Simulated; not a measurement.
# Geometry relaxation of ZnO (part 1 of 2)

System: ZnO (slab, 4 atoms in the cell).
Method: DFT PBE+D3(BJ), scalar-relativistic, plane waves, PAW, no spin polarisation.

It belongs to a series of runs on one base structure; here: sheet relaxed with its cell in the plane. Figures and captions count atoms from 1; the log counts them from 0 in places.

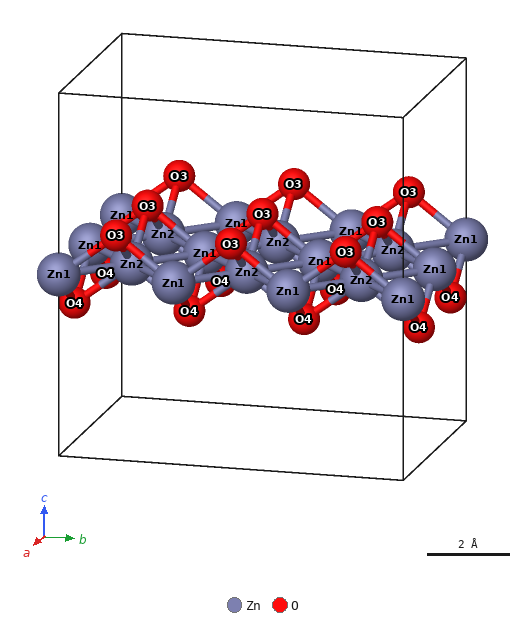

Fig. 1: The starting structure (ball-and-stick view of the 2 × 3 repeat of the cell, with the vacuum cut short, seen slightly off an axis; atoms are numbered from 1 in the order of the input).

Input file:
```yaml
crystal:
  lattice:
    - [2.9104, 0.0, 0.0]
    - [0.0, 2.9104, 0.0]
    - [0.0, 0.0, 20.1828000942]
  atoms:
    - { symbol: Zn, position: [0.0, 0.0, 0.5] }
    - { symbol: Zn, position: [0.5, 0.5, 0.5] }
    - { symbol: O, position: [0.0, 0.5, 0.5540757497] }
    - { symbol: O, position: [0.5, 0.0, 0.4459242503] }
basis:
  ecutwfc: 420.0
  fft_grid_basis: typed
kpoints:
  mp_grid: { grid: [11, 11, 1] }
hamiltonian:
  xc: pbe
  dispersion: d3bj
scf:
  occupations: { method: gaussian, width: 0.05 }
output:
  forces: true
  eigenvalues: true
  stress: true
efield:
  axis: 3
  dipole_correction: true
  ramp_width: 0.04
relax:
  adjacent_minimum: "off"
  f_tol: 0.02
  max_steps: 60
  cell: { fix: [c, alpha, beta], stress_tol: 0.05 }
```

Hardware: 1 thread of Intel Xeon @ 2.90GHz (Ice Lake), 64 GiB of memory available, shared host.

Run as:
```bash
dft run input.yaml --threads 1 --pin off --max-ram 2211MiB --backend cpu --events-out ev --progress --plain --runs-dir out
```

The program's output:
```
Engine: dft, x86_64-unknown-linux-gnu
Pseudopotentials: kind: paw
Pseudopotential: Zn, paw, valence charge 12, recommended cutoff 420 eV (normal), Zn.paw
Pseudopotential: O, paw, valence charge 6, recommended cutoff 420 eV (normal), O.paw
Functional definition: PBE
  parameter kappa = 0.804
  parameter beta = 0.06672455060314922
  exchange = pbe_x(kappa = kappa, mu = beta*pi^2/3)
  correlation = pbe_c(beta = beta)
Crystal: 4 atoms, lattice volume = 170.957 Å³
Basis set: ecut = 420 eV, 3295 PW (Γ), exchange–correlation on 40×40×270 points (8 copies of the dense FFT grid, shifted against one another)
Bands: 22, of which v1, the nominal top of the filled ones, is band 18 counted from 1 (17 counted from 0)
Symmetry: 8 space group operations
k-points: 21 of 121
Non-local potential: Zn, projectors of the file, l = 0: 2, l = 1: 2, l = 2: 3, l = 3: 1
Non-local potential: O, projectors of the file, l = 0: 2, l = 1: 2, l = 2: 1
PAW form: soft (Blöchl's): semilocal exchange-correlation on the pseudo side does not see the compensation charge
PAW one-centre angular grid: Zn, 590 points (default); XC on 64 Gauss nodes
PAW one-centre angular grid: O, 110 points (default); XC on 64 Gauss nodes
Initial density: superposition of atomic densities (neutral atoms: chi_scale 0, normalization atom), corrected by the library's trained network
Initial wavefunctions: pseudopotential atomic-orbital guess
Functional: x = pbe(κ = 0.804, μ = 0.2195149727645171), c = pbe(β = 0.06672455060314922)
SCF iter   1: F=—  HF=-7765.425116 eV  |F-HF|=—  |Δ(HF+E_count)|=         —  Δρ=7.00e-3  dr2=3.82e-2  ethr=1.77e-3  p=0.000 e·Å  D=1.75e-13 V/Å  ΔV_dip=-0.00 eV  dr2_dipole=7.29e-9  V_vac-E_F(+/−)=6.53/6.54 eV  ⟨swp⟩=9.8  Hψ=3511  notcnv=0
efield: sawtooth ramp at fractional position 0.9800 (placed from the atoms, in the widest stretch of the axis that holds none; the zero of the levels goes with the place), width 0.0400; the density the first Hamiltonian is built on has a dipole p = 0.000 e·Å; the dipole correction subtracts the counter field D = 1.75e-13 V/Å, which shifts the + side's vacuum level by -0.00 eV against the − side's; the planar-averaged density in the ramp window peaks in size at 1.5e-5 e/Å³
preconditioner: auto → none  [insulator: Δε(μ)=2.061 eV  Ē_g=14.818 eV  σ=0.050 eV  W_gap=1.00  n_scr=12 (ndim 8)  ℏωp=17.0 eV  f_vac=0.765  D(μ)=0.00/eV (n_scr^D=0)  ε∞_Penn≈2.3]
SCF iter   2: F=—  HF=-7765.422050 eV  |F-HF|=—  |Δ(HF+E_count)|=   3.07e-3  Δρ=1.36e-3  dr2=1.58e-3  ethr=1.06e-4  p=-0.000 e·Å  D=-6.21e-5 V/Å  ΔV_dip=0.00 eV  dr2_dipole=4.06e-8  V_vac-E_F(+/−)=6.53/6.53 eV  ⟨swp⟩=3.4  Hψ=1313  notcnv=0
SCF iter   3: F=—  HF=-7765.422880 eV  |F-HF|=—  |Δ(HF+E_count)|=   8.30e-4  Δρ=1.38e-3  dr2=1.66e-3  ethr=4.38e-6  p=0.000 e·Å  D=5.81e-5 V/Å  ΔV_dip=-0.00 eV  dr2_dipole=5.38e-8  V_vac-E_F(+/−)=6.58/6.58 eV  ⟨swp⟩=3.1  Hψ=1308  notcnv=0
SCF iter   4: F=—  HF=-7765.425312 eV  |F-HF|=—  |Δ(HF+E_count)|=   2.43e-3  Δρ=9.00e-4  dr2=1.21e-3  ethr=4.38e-6  p=-0.000 e·Å  D=-1.82e-4 V/Å  ΔV_dip=0.00 eV  dr2_dipole=5.75e-7  V_vac-E_F(+/−)=6.58/6.57 eV  ⟨swp⟩=2.9  Hψ=1041  notcnv=0
SCF iter   5: F=—  HF=-7765.425839 eV  |F-HF|=—  |Δ(HF+E_count)|=   5.26e-4  Δρ=1.80e-4  dr2=6.05e-5  ethr=3.36e-6  p=0.000 e·Å  D=1.08e-4 V/Å  ΔV_dip=-0.00 eV  dr2_dipole=1.86e-7  V_vac-E_F(+/−)=6.58/6.59 eV  ⟨swp⟩=4.0  Hψ=1009  notcnv=0
SCF iter   6: F=—  HF=-7765.425895 eV  |F-HF|=—  |Δ(HF+E_count)|=   5.63e-5  Δρ=6.59e-5  dr2=1.18e-5  ethr=1.68e-7  p=-0.000 e·Å  D=-2.45e-4 V/Å  ΔV_dip=0.00 eV  dr2_dipole=1.03e-6  V_vac-E_F(+/−)=6.60/6.59 eV  ⟨swp⟩=2.6  Hψ=1013  notcnv=0
SCF iter   7: F=—  HF=-7765.425896 eV  |F-HF|=—  |Δ(HF+E_count)|=   1.27e-6  Δρ=2.85e-5  dr2=1.73e-6  ethr=3.27e-8  p=0.000 e·Å  D=8.10e-5 V/Å  ΔV_dip=-0.00 eV  dr2_dipole=1.11e-7  V_vac-E_F(+/−)=6.59/6.60 eV  ⟨swp⟩=2.8  Hψ=867  notcnv=0
SCF iter   8: F=—  HF=-7765.425897 eV  |F-HF|=—  |Δ(HF+E_count)|=   1.34e-6  Δρ=7.36e-6  dr2=1.09e-7  ethr=4.81e-9  p=0.000 e·Å  D=1.83e-5 V/Å  ΔV_dip=-0.00 eV  dr2_dipole=5.60e-9  V_vac-E_F(+/−)=6.60/6.60 eV  ⟨swp⟩=2.9  Hψ=877  notcnv=0
SCF iter   9: F=-7765.425898 eV  HF=-7765.425898 eV  |F-HF|=1.87e-9  |Δ(HF+E_count)|=   1.97e-7  Δρ=1.50e-6  dr2=3.48e-9  ethr=2.78e-10  p=0.000 e·Å  D=1.16e-6 V/Å  ΔV_dip=-0.00 eV  dr2_dipole=7.70e-11  V_vac-E_F(+/−)=6.60/6.60 eV  ⟨swp⟩=12.5  Hψ=3048  notcnv=0
SCF 1 converged in 9 iterations: F = -7765.425898 eV  dr2 = 3.48e-9
  greatest PAW one-centre occupation: 0.989 electrons in one spin orbital (limit 2), on the Zn atom at site 1 (counted from 0), in its partial waves of l = 2
relax step   1: F+E_penalty+E_count = -7765.42589760 eV  Δ(F+E_penalty+E_count) = +0.000e0 eV  max|allowed force component| = 5.811e0 eV/Å  Δτ_max = 0.0000 Å  P = +26.945 GPa  Ω = 170.957 Å³  fix = [c, alpha, beta]  reactions: c +11.881 GPa  (9 SCF iters, dr2 threshold 1.00e-7 eV, accepted)
Crystal: 4 atoms, lattice volume = 188.125 Å³
Basis set: ecut = 420 eV, 3651 PW (Γ), exchange–correlation on 40×40×270 points (8 copies of the dense FFT grid, shifted against one another)
Initial density: handed on by an earlier stage of this run
Initial wavefunctions: those handed on with the density
iter 1 solved again at ethr=6.71e-4 eV; its pass at ethr=3.10e-3 eV (dr2=2.42e-1 eV) is discarded
SCF iter   1: F=—  HF=-7768.483449 eV  |F-HF|=—  |Δ(HF+E_count)|=         —  Δρ=1.18e-2  dr2=2.42e-1  ethr=6.71e-4  p=0.000 e·Å  D=1.16e-6 V/Å  ΔV_dip=-0.00 eV  dr2_dipole=1.49e-10  V_vac-E_F(+/−)=6.37/6.37 eV  ⟨swp⟩=1.0  Hψ=3089  notcnv=0
efield: sawtooth ramp at fractional position 0.9800 (handed on by an earlier solve), width 0.0400; the density the first Hamiltonian is built on has a dipole p = 0.000 e·Å; the dipole correction subtracts the counter field D = 1.16e-6 V/Å, which shifts the + side's vacuum level by -0.00 eV against the − side's; the planar-averaged density in the ramp window peaks in size at 1.1e-5 e/Å³
preconditioner: auto → none  [insulator: Δε(μ)=1.889 eV  Ē_g=13.857 eV  σ=0.050 eV  W_gap=1.00  n_scr=16 (ndim 8)  ℏωp=16.2 eV  f_vac=0.770  D(μ)=0.00/eV (n_scr^D=0)  ε∞_Penn≈2.4]
SCF iter   2: F=—  HF=-7768.445846 eV  |F-HF|=—  |Δ(HF+E_count)|=   3.76e-2  Δρ=8.48e-3  dr2=1.11e-1  ethr=6.71e-4  p=-0.000 e·Å  D=-7.32e-6 V/Å  ΔV_dip=0.00 eV  dr2_dipole=1.13e-9  V_vac-E_F(+/−)=6.75/6.75 eV  ⟨swp⟩=2.9  Hψ=974  notcnv=0
SCF iter   3: F=—  HF=-7768.416697 eV  |F-HF|=—  |Δ(HF+E_count)|=   2.91e-2  Δρ=1.32e-3  dr2=2.14e-3  ethr=3.07e-4  p=0.000 e·Å  D=4.89e-6 V/Å  ΔV_dip=-0.00 eV  dr2_dipole=2.88e-10  V_vac-E_F(+/−)=6.71/6.71 eV  ⟨swp⟩=2.8  Hψ=1097  notcnv=0
SCF iter   4: F=—  HF=-7768.416752 eV  |F-HF|=—  |Δ(HF+E_count)|=   5.50e-5  Δρ=6.40e-4  dr2=2.87e-4  ethr=5.96e-6  p=-0.000 e·Å  D=-5.75e-6 V/Å  ΔV_dip=0.00 eV  dr2_dipole=5.30e-10  V_vac-E_F(+/−)=6.72/6.72 eV  ⟨swp⟩=2.9  Hψ=1069  notcnv=0
SCF iter   5: F=—  HF=-7768.417219 eV  |F-HF|=—  |Δ(HF+E_count)|=   4.67e-4  Δρ=1.56e-4  dr2=1.95e-5  ethr=7.98e-7  p=0.000 e·Å  D=1.22e-5 V/Å  ΔV_dip=-0.00 eV  dr2_dipole=3.05e-9  V_vac-E_F(+/−)=6.74/6.74 eV  ⟨swp⟩=2.0  Hψ=808  notcnv=0
SCF iter   6: F=—  HF=-7768.417255 eV  |F-HF|=—  |Δ(HF+E_count)|=   3.64e-5  Δρ=5.26e-5  dr2=3.73e-6  ethr=5.41e-8  p=-0.000 e·Å  D=-6.06e-5 V/Å  ΔV_dip=0.00 eV  dr2_dipole=7.77e-8  V_vac-E_F(+/−)=6.74/6.74 eV  ⟨swp⟩=2.0  Hψ=825  notcnv=0
SCF iter   7: F=—  HF=-7768.417257 eV  |F-HF|=—  |Δ(HF+E_count)|=   1.53e-6  Δρ=6.02e-5  dr2=1.20e-5  ethr=1.04e-8  p=0.000 e·Å  D=2.34e-4 V/Å  ΔV_dip=-0.00 eV  dr2_dipole=1.22e-6  V_vac-E_F(+/−)=6.74/6.74 eV  ⟨swp⟩=2.4  Hψ=855  notcnv=0  recentre
SCF iter   8: F=-7768.417255 eV  HF=-7768.417255 eV  |F-HF|=1.27e-8  |Δ(HF+E_count)|=   1.96e-6  Δρ=4.57e-6  dr2=2.46e-8  ethr=1.11e-9  p=-0.000 e·Å  D=-3.00e-6 V/Å  ΔV_dip=0.00 eV  dr2_dipole=2.23e-10  V_vac-E_F(+/−)=6.74/6.74 eV  ⟨swp⟩=6.5  Hψ=2971  notcnv=0
SCF 2 converged in 8 iterations: F = -7768.417255 eV  dr2 = 2.46e-8
  greatest PAW one-centre occupation: 0.988 electrons in one spin orbital (limit 2), on the Zn atom at site 1 (counted from 0), in its partial waves of l = 2
relax step   2: F+E_penalty+E_count = -7768.41725466 eV  Δ(F+E_penalty+E_count) = -2.991e0 eV  max|allowed force component| = 2.780e0 eV/Å  Δτ_max = 0.0148 Å  P = +15.310 GPa  Ω = 188.125 Å³  energy of the carried Pulay correction = -1.920e-2 eV  fix = [c, alpha, beta]  reactions: c +5.113 GPa  (8 SCF iters, dr2 threshold 4.00e-7 eV, accepted)
[... from here on the SCF iterations and repeated set-up lines of each step are left out, up to the last step ...]
SCF 3 converged in 9 iterations: F = -7770.144642 eV  dr2 = 2.13e-7
relax step   3: F+E_penalty+E_count = -7770.14464174 eV  Δ(F+E_penalty+E_count) = -1.727e0 eV  max|allowed force component| = 7.404e-1 eV/Å  Δτ_max = 0.0079 Å  P = +7.582 GPa  Ω = 206.068 Å³  energy of the carried Pulay correction = -3.741e-2 eV  fix = [c, alpha, beta]  reactions: c +0.976 GPa  (9 SCF iters, dr2 threshold 4.00e-7 eV, accepted)
SCF 4 converged in 8 iterations: F = -7771.004389 eV  dr2 = 3.41e-7
relax step   4: F+E_penalty+E_count = -7771.00438894 eV  Δ(F+E_penalty+E_count) = -8.597e-1 eV  max|allowed force component| = 2.724e-1 eV/Å  Δτ_max = 0.0296 Å  P = +2.732 GPa  Ω = 224.813 Å³  energy of the carried Pulay correction = -5.470e-2 eV  fix = [c, alpha, beta]  reactions: c -0.970 GPa  (8 SCF iters, dr2 threshold 4.00e-7 eV, accepted)
SCF 5 converged in 8 iterations: F = -7771.329095 eV  dr2 = 1.33e-7
relax step   5: F+E_penalty+E_count = -7771.32909510 eV  Δ(F+E_penalty+E_count) = -3.247e-1 eV  max|allowed force component| = 6.206e-1 eV/Å  Δτ_max = 0.0761 Å  P = -0.591 GPa  Ω = 244.334 Å³  energy of the carried Pulay correction = -7.108e-2 eV  fix = [c, alpha, beta]  reactions: c -1.686 GPa  (8 SCF iters, dr2 threshold 4.00e-7 eV, accepted)
SCF 6 converged in 8 iterations: F = -7771.370517 eV  dr2 = 8.11e-8
relax step   6: F+E_penalty+E_count = -7771.37051720 eV  Δ(F+E_penalty+E_count) = -4.142e-2 eV  max|allowed force component| = 2.834e-1 eV/Å  Δτ_max = 0.0475 Å  P = -0.351 GPa  Ω = 246.692 Å³  energy of the carried Pulay correction = -7.295e-2 eV  fix = [c, alpha, beta]  reactions: c -1.254 GPa  (8 SCF iters, dr2 threshold 4.00e-7 eV, accepted)
SCF 7 converged in 8 iterations: F = -7771.382574 eV  dr2 = 8.45e-8
relax step   7: F+E_penalty+E_count = -7771.38257391 eV  Δ(F+E_penalty+E_count) = -1.206e-2 eV  max|allowed force component| = 1.248e-2 eV/Å  Δτ_max = 0.0463 Å  P = -0.331 GPa  Ω = 249.819 Å³  energy of the carried Pulay correction = -7.541e-2 eV  fix = [c, alpha, beta]  reactions: c -0.985 GPa  (8 SCF iters, dr2 threshold 4.00e-7 eV, accepted)
SCF 8 converged in 10 iterations: F = -7772.107192 eV  dr2 = 1.18e-11
relax step   8: F+E_penalty+E_count = -7772.10719219 eV  Δ(F+E_penalty+E_count) = -7.246e-1 eV  max|allowed force component| = 1.176e-1 eV/Å  Δτ_max = 0.0000 Å  P = +2.706 GPa  Ω = 249.819 Å³  fix = [c, alpha, beta]  reactions: c +0.137 GPa  stress off target by 3.99e0 GPa on what of the cell is left free  SCF on the basis re-selected at this cell (its energy is not comparable with the rows above)  (10 SCF iters)
SCF 9 converged in 7 iterations: F = -7772.444887 eV  dr2 = 1.31e-7
relax step   9: F+E_penalty+E_count = -7772.44488658 eV  Δ(F+E_penalty+E_count) = -3.377e-1 eV  max|allowed force component| = 1.127e-1 eV/Å  Δτ_max = 0.1004 Å  P = +1.192 GPa  Ω = 269.994 Å³  energy of the carried Pulay correction = -2.374e-2 eV  fix = [c, alpha, beta]  reactions: c -0.075 GPa  (7 SCF iters, dr2 threshold 4.00e-7 eV, accepted)
SCF 10 converged in 8 iterations: F = -7772.577644 eV  dr2 = 9.97e-8
relax step  10: F+E_penalty+E_count = -7772.57764353 eV  Δ(F+E_penalty+E_count) = -1.328e-1 eV  max|allowed force component| = 1.888e-1 eV/Å  Δτ_max = 0.1334 Å  P = +0.050 GPa  Ω = 291.344 Å³  energy of the carried Pulay correction = -6.217e-2 eV  fix = [c, alpha, beta]  reactions: c -0.105 GPa  (8 SCF iters, dr2 threshold 4.00e-7 eV, accepted)
SCF 11 converged in 9 iterations: F = -7772.580586 eV  dr2 = 1.18e-9
relax step  11: F+E_penalty+E_count = -7772.58058613 eV  Δ(F+E_penalty+E_count) = -2.943e-3 eV  max|allowed force component| = 1.311e-1 eV/Å  Δτ_max = 0.0690 Å  P = -0.241 GPa  Ω = 299.085 Å³  energy of the carried Pulay correction = -7.670e-2 eV  fix = [c, alpha, beta]  reactions: c -0.093 GPa  (9 SCF iters, dr2 threshold 4.00e-7 eV, accepted)
SCF 12 converged in 6 iterations: F = -7772.584955 eV  dr2 = 3.45e-7
relax step  12: F+E_penalty+E_count = -7772.58495510 eV  Δ(F+E_penalty+E_count) = -4.369e-3 eV  max|allowed force component| = 6.881e-2 eV/Å  Δτ_max = 0.0426 Å  P = +0.187 GPa  Ω = 298.197 Å³  energy of the carried Pulay correction = -7.506e-2 eV  fix = [c, alpha, beta]  reactions: c +0.042 GPa  (6 SCF iters, dr2 threshold 4.00e-7 eV, accepted)
SCF 13 converged in 6 iterations: F = -7772.584489 eV  dr2 = 1.54e-8
relax step  13: F+E_penalty+E_count = -7772.58448927 eV  Δ(F+E_penalty+E_count) = +4.658e-4 eV  max|allowed force component| = 1.583e-3 eV/Å  Δτ_max = 0.0086 Å  P = +0.001 GPa  Ω = 299.245 Å³  energy of the carried Pulay correction = -7.699e-2 eV  fix = [c, alpha, beta]  reactions: c -0.006 GPa  (6 SCF iters, dr2 threshold 2.96e-7 eV, accepted)
SCF 14 converged in 10 iterations: F = -7772.686615 eV  dr2 = 7.12e-12
relax step  14: F+E_penalty+E_count = -7772.68661476 eV  Δ(F+E_penalty+E_count) = -1.021e-1 eV  max|allowed force component| = 2.127e-2 eV/Å  Δτ_max = 0.0000 Å  P = +0.246 GPa  Ω = 299.245 Å³  fix = [c, alpha, beta]  reactions: c +0.012 GPa  stress off target by 3.63e-1 GPa on what of the cell is left free  SCF on the basis re-selected at this cell (its energy is not comparable with the rows above)  (10 SCF iters)
SCF 15 converged in 6 iterations: F = -7772.688615 eV  dr2 = 9.11e-8
relax step  15: F+E_penalty+E_count = -7772.68861501 eV  Δ(F+E_penalty+E_count) = -2.000e-3 eV  max|allowed force component| = 2.007e-3 eV/Å  Δτ_max = 0.0253 Å  P = +0.058 GPa  Ω = 303.103 Å³  energy of the carried Pulay correction = -2.918e-3 eV  fix = [c, alpha, beta]  reactions: c +0.002 GPa  (6 SCF iters, dr2 threshold 3.29e-7 eV, accepted)
SCF 16 converged in 6 iterations: F = -7772.687945 eV  dr2 = 1.76e-8
relax step  16: F+E_penalty+E_count = -7772.68794480 eV  Δ(F+E_penalty+E_count) = +6.702e-4 eV  max|allowed force component| = 2.861e-3 eV/Å  Δτ_max = 0.0114 Å  P = +0.005 GPa  Ω = 304.512 Å³  energy of the carried Pulay correction = -4.046e-3 eV  fix = [c, alpha, beta]  reactions: c +0.003 GPa  (6 SCF iters, dr2 threshold 1.85e-8 eV, accepted)
iter 1 solved again at ethr=1.20e-6 eV; its pass at ethr=3.10e-3 eV (dr2=4.32e-4 eV) is discarded
```

Time and hardware: the run behind this (4 atoms in its input) needed 2.7 min of wall time on one thread of Intel Xeon Platinum 8375C (Ice Lake). The machine was shared, so the time is rough. The program was a development build.
